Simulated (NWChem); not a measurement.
## Energy and gradient calculation, with input and output: CH₄FOSi (charge −1) (part 1 of 2)

- system: CH₄FOSi, charge −1, SMILES CO[SiH-]F
- method: HF/3-21G, RHF (NWChem 7.3.0)

The geometry comes from this level: GFN2-xTB.

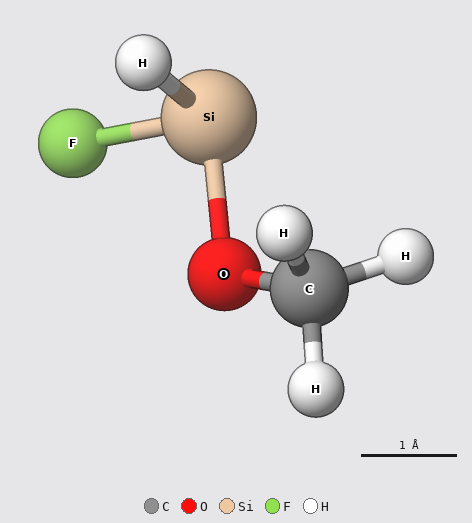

The structure as given in the input (ball-and-stick view, seen at a tilt). Bond lengths as drawn: C–H 1.10 to 1.11 Å, C–O 1.34 Å, F–Si 1.69 Å, H–Si 1.53 Å and O–Si 1.74 Å.

Results in brief

- outcome: converged
- total energy: −500.773292 hartree
- basis functions: 48
- largest force: 2.925 eV/Å
- HOMO: −1.82 eV
- LUMO: 10.17 eV
- hardware: 1 thread of Intel Xeon (Sapphire Rapids), 16 GiB of memory available, shared host
- wall time: 2.5 s
- peak memory: 0.099 GiB

Input file
```
start calc
memory stack 880 mb heap 220 mb global 1100 mb
charge -1

geometry units angstroms noautosym nocenter noautoz
   C     -0.585350     0.950970     0.066160
   O     -0.080160     0.012680    -0.751060
   Si     0.252850    -1.501710     0.046780
   F      1.198940    -2.125600    -1.212500
   H     -0.785390     1.880120    -0.491860
   H      0.096570     1.204420     0.902320
   H     -1.535860     0.626250     0.537600
   H      1.438390    -1.047120     0.902570
end

basis "ao basis" spherical bse
   C library 3-21G
   O library 3-21G
   Si library 3-21G
   F library 3-21G
   H library 3-21G
end

scf
   thresh 1e-08
   maxiter 80
end

task scf gradient
```

Command:
```bash
nwchem calc.nw > calc.out
```

The program's output
```
Northwest Computational Chemistry Package (NWChem) 7.3.0
             --------------------------------------------------------

           Job information
           ---------------

    nwchem branch   = 7.3.0
    use scalapack   = T
    input           = calc.nw
    prefix          = calc.
    data base       = ./calc.db
    status          = startup
    nproc           =        1

           Memory information
           ------------------

    heap     =     28835836 doubles =      220.0 Mbytes
    stack    =    115343361 doubles =      880.0 Mbytes
    global   =    144179200 doubles =     1100.0 Mbytes (distinct from heap & stack)
    total    =    288358397 doubles =     2200.0 Mbytes
    verify   = yes
    hardfail = no

           Directory information
           ---------------------

  0 permanent = .
  0 scratch   = .

                                NWChem Input Module
                                -------------------

 Scaling coordinates for geometry "geometry" by  1.889725989
 (inverse scale =  0.529177249)

                             Geometry "geometry" -> ""
                             -------------------------

 Output coordinates in angstroms (scale by  1.889725989 to convert to a.u.)

  No.       Tag          Charge          X              Y              Z
 ---- ---------------- ---------- -------------- -------------- --------------
    1 C                    6.0000    -0.58535000     0.95097000     0.06616000
    2 O                    8.0000    -0.08016000     0.01268000    -0.75106000
    3 Si                  14.0000     0.25285000    -1.50171000     0.04678000
    4 F                    9.0000     1.19894000    -2.12560000    -1.21250000
    5 H                    1.0000    -0.78539000     1.88012000    -0.49186000
    6 H                    1.0000     0.09657000     1.20442000     0.90232000
    7 H                    1.0000    -1.53586000     0.62625000     0.53760000
    8 H                    1.0000     1.43839000    -1.04712000     0.90257000

      Atomic Mass
      -----------

      C                 12.000000
      O                 15.994910
      Si                27.976930
      F                 18.998400
      H                  1.007825

 Effective nuclear repulsion energy (a.u.)     168.4886830022

            Nuclear Dipole moment (a.u.)
            ----------------------------
        X                 Y               Z
 ---------------- ---------------- ----------------
    17.7458309437   -59.8729632838   -26.4910670791

            XYZ format geometry
            -------------------
     8
 geometry
 C                    -0.58535000     0.95097000     0.06616000
 O                    -0.08016000     0.01268000    -0.75106000
 Si                    0.25285000    -1.50171000     0.04678000
 F                     1.19894000    -2.12560000    -1.21250000
 H                    -0.78539000     1.88012000    -0.49186000
 H                     0.09657000     1.20442000     0.90232000
 H                    -1.53586000     0.62625000     0.53760000
 H                     1.43839000    -1.04712000     0.90257000

 ==============================================================================
                                internuclear distances
 ------------------------------------------------------------------------------
       center one      |      center two      | atomic units |  angstroms
 ------------------------------------------------------------------------------
    2 O                |   1 C                |     2.53776  |     1.34293
    3 Si               |   2 O                |     3.29529  |     1.74380
    4 F                |   3 Si               |     3.20146  |     1.69414
    5 H                |   1 C                |     2.08275  |     1.10214
    6 H                |   1 C                |     2.09446  |     1.10834
    7 H                |   1 C                |     2.09680  |     1.10958
    8 H                |   3 Si               |     2.89352  |     1.53119
 ------------------------------------------------------------------------------
                         number of included internuclear distances:          7
 ==============================================================================

 ==============================================================================
                                 internuclear angles
 ------------------------------------------------------------------------------
        center 1       |       center 2       |       center 3       |  degrees
 ------------------------------------------------------------------------------
    2 O                |   1 C                |   5 H                |   110.44
    2 O                |   1 C                |   6 H                |   112.79
    2 O                |   1 C                |   7 H                |   112.11
    5 H                |   1 C                |   6 H                |   107.51
    5 H                |   1 C                |   7 H                |   107.84
    6 H                |   1 C                |   7 H                |   105.87
    1 C                |   2 O                |   3 Si               |   113.59
    2 O                |   3 Si               |   4 F                |    94.95
    2 O                |   3 Si               |   8 H                |    98.38
    4 F                |   3 Si               |   8 H                |    95.30
 ------------------------------------------------------------------------------
                            number of included internuclear angles:         10
 ==============================================================================

                      Basis "ao basis" -> "" (spherical)
                      -----
  [basis functions not shown]

 Summary of "ao basis" -> "" (spherical)
 ------------------------------------------------------------------------------
       Tag                 Description            Shells   Functions and Types
 ---------------- ------------------------------  ------  ---------------------
 C                           3-21G                   5        9   3s2p
 O                           3-21G                   5        9   3s2p
 Si                          3-21G                   7       13   4s3p
 F                           3-21G                   5        9   3s2p
 H                           3-21G                   2        2   2s

                                 NWChem SCF Module
                                 -----------------

  ao basis        = "ao basis"
  functions       =    48
  atoms           =     8
  closed shells   =    21
  open shells     =     0
  charge          =  -1.00
  wavefunction    = RHF
  input vectors   = atomic
  output vectors  = ./calc.movecs
  use symmetry    = F
  symmetry adapt  = F

 Summary of "ao basis" -> "ao basis" (spherical)
 ------------------------------------------------------------------------------
       Tag                 Description            Shells   Functions and Types
 ---------------- ------------------------------  ------  ---------------------
 C                           3-21G                   5        9   3s2p
 O                           3-21G                   5        9   3s2p
 Si                          3-21G                   7       13   4s3p
 F                           3-21G                   5        9   3s2p
 H                           3-21G                   2        2   2s

 Forming initial guess at       0.0s

      Superposition of Atomic Density Guess
      -------------------------------------

 Sum of atomic energies:        -500.00782265

 Renormalizing density from      41.00 to     42

      Non-variational initial energy
      ------------------------------

 Total energy =    -508.504980
 1-e energy   =   -1052.915822
 2-e energy   =     375.922158
 HOMO         =       0.101844
 LUMO         =       0.345523

 Starting SCF solution at       0.1s

 ----------------------------------------------
         Quadratically convergent ROHF

 Convergence threshold     :          1.000E-08
 Maximum no. of iterations :           80
 Final Fock-matrix accuracy:          1.000E-10
 ----------------------------------------------

              iter       energy          gnorm     gmax       time
             ----- ------------------- --------- --------- --------
                 1     -500.6976513308  1.03D+00  2.22D-01      0.1
                 2     -500.7675791362  3.07D-01  9.29D-02      0.2
                 3     -500.7732601053  1.66D-02  5.26D-03      0.4
                 4     -500.7732924655  1.25D-04  2.58D-05      0.8
                 5     -500.7732924680  4.12D-09  9.08D-10      1.3

       Final RHF  results
       ------------------

         Total SCF energy =   -500.773292467951
      One-electron energy =  -1039.610085654139
      Two-electron energy =    370.348110183999
 Nuclear repulsion energy =    168.488683002189

        Time for solution =      1.3s

             Final eigenvalues
             -----------------

              1
    1  -68.0858
    2  -25.8432
    3  -20.2123
    4  -11.0468
    5   -5.8813
    6   -3.9762
    7   -3.9759
    8   -3.9737
    9   -1.2686
   10   -1.1493
   11   -0.7310
   12   -0.5103
   13   -0.4487
   14   -0.4356
   15   -0.3952
   16   -0.3605
   17   -0.3352
   18   -0.2955
   19   -0.2418
   20   -0.2230
   21   -0.0670
   22    0.3737
   23    0.4052
   24    0.4708
   25    0.5022
   26    0.5141
   27    0.5566
   28    0.6321
   29    0.7163
   30    0.7513
   31    0.8502

                       ROHF Final Molecular Orbital Analysis
                       -------------------------------------

 Vector    9  Occ=2.000000D+00  E=-1.268558D+00
              MO Center=  1.1D+00, -2.1D+00, -1.1D+00, r^2= 4.2D-01
   Bfn.  Coefficient  Atom+Function         Bfn.  Coefficient  Atom+Function
  ----- ------------  ---------------      ----- ------------  ---------------
    37      0.792923  4 F  s                 32     -0.248288  4 F  s
    33      0.232587  4 F  s

 Vector   10  Occ=2.000000D+00  E=-1.149300D+00
              MO Center= -1.7D-01,  1.3D-01, -5.2D-01, r^2= 6.7D-01
   Bfn.  Coefficient  Atom+Function         Bfn.  Coefficient  Atom+Function
  ----- ------------  ---------------      ----- ------------  ---------------
    15      0.686924  2 O  s                 10     -0.217408  2 O  s
    11      0.194356  2 O  s                  6      0.154858  1 C  s

 Vector   11  Occ=2.000000D+00  E=-7.309851D-01
              MO Center= -5.5D-01,  8.8D-01,  4.1D-02, r^2= 1.5D+00
   Bfn.  Coefficient  Atom+Function         Bfn.  Coefficient  Atom+Function
  ----- ------------  ---------------      ----- ------------  ---------------
     6      0.545885  1 C  s                 15     -0.353342  2 O  s
     2      0.184092  1 C  s                  1     -0.181888  1 C  s

 Vector   12  Occ=2.000000D+00  E=-5.102710D-01
              MO Center=  1.1D-01, -3.3D-01, -2.5D-01, r^2= 2.9D+00
   Bfn.  Coefficient  Atom+Function         Bfn.  Coefficient  Atom+Function
  ----- ------------  ---------------      ----- ------------  ---------------
    24      0.259170  3 Si s                 17     -0.245099  2 O  py
    13     -0.225263  2 O  py                 5      0.224107  1 C  pz
    20     -0.185214  3 Si s                  9      0.156815  1 C  pz
```
